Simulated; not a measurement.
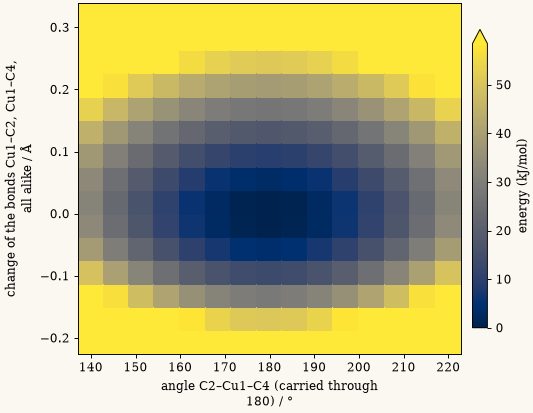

Energy landscape of Cu(CO)Me (C2H3CuO). 
- Coordinates scanned: (1) angle C2–Cu1–C4 (carried through 180); (2) change of the bonds Cu1–C2, Cu1–C4, all alike.
- Nothing is relaxed (all other coordinates rigid).
- The grid has 15 × 15 points.
- Points are written as (first, second).
- All energies are given in kJ/mol relative to the lowest grid point.
- All numbers below come from RKS PBE0-D4/def2-SVP.

The picture shows one coloured cell a grid point, one colour for all values above the top of the scale. 

Question: Where are the wells?

Answer: The lowest grid point is at (180.0°, 0.019 Å). No other kind of well shows on this grid. The highest grid point, (220.0°, −0.207 Å), lies 123 kJ/mol above the lowest. Round the minimum the two coordinates are nearly uncoupled.

The input of one point:

```yaml
crystal:
  periodic: [false, false, false]
  atoms:
    - { symbol: Cu, position_ang: [0.004306, -0.001532, 0.584525] }
    - { symbol: C, position_ang: [0.011833, -0.00502, 2.445514] }
    - { symbol: O, position_ang: [0.015669, -0.006864, 3.575706] }
    - { symbol: C, position_ang: [-0.006246, 0.000368, -1.355232] }
    - { symbol: H, position_ang: [-1.034186, -0.022432, -1.756903] }
    - { symbol: H, position_ang: [0.524318, -0.875682, -1.766963] }
    - { symbol: H, position_ang: [0.484036, 0.900647, -1.76465] }
basis:
  gaussian: { orbitals: def2-SVP }
hamiltonian:
  xc: pbe0
  dispersion: d4
output:
  forces: true
```

Time for the 225 points that were run: 25 min on 1 thread of Arm Neoverse N1, with other jobs on the host.
